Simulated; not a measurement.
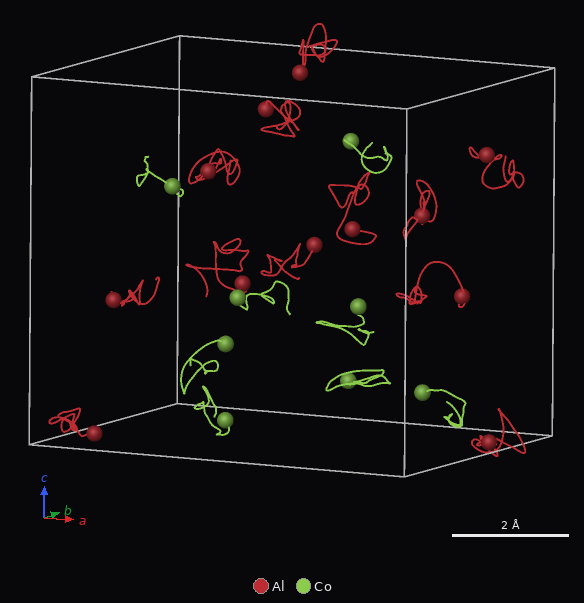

First-principles dynamics of an amorphous cell of composition Al₃Co₂ (20 atoms in the cell), 474 fs long. Lines trace each atom's path, in the colour of its element; spheres stand at the starting positions. Seen from a free direction in the simulation cell.

These are results of DFT PBE, scalar-relativistic, plane waves, PAW, not measurements. Run with plane-wave cutoff 420 eV; k-point mesh 1 × 1 × 1; Fermi-Dirac smearing 0.159 eV; volume 0.96 times that of the reference cell; set temperature 1840 K; time step 3 fs.

### What do the traces tell about the motion?

Root-mean-square distances from the starting positions over the second half, with the common drift of all atoms taken out: Al 0.69 Å, Co 0.68 Å. Against the typical shortest distance between atoms in the first frame, about 2.3 Å these are large excursions, but over 474 fs one can't yet tell strong vibration from the start of diffusion. Over the second half the temperature averages 1669 K (spread ±273 K). The potential energy in the second half lies on average 96.9 meV per atom below the first frame. The mean pressure there is 4.4 GPa.

Limits of the set-up: the k-point mesh may be coarse for a cell with partly filled bands; the periodic images lie only 6.3 Å apart, so the values are limited by the cell's size; an element that often carries a moment was run without spin polarisation.

Timing: the PBE dynamics run behind this (20 atoms in its input) took 8.1 min on 2 threads of Intel Xeon at 2.5 GHz (Skylake/Cascade Lake), with a peak memory of 0.55 GiB. Command: `dft run input.yaml --threads 2 --pin off --max-ram 5120MiB --backend cpu --events-out ev --progress --plain --runs-dir out`. The host was shared, so the time is rough. The program was a development build.
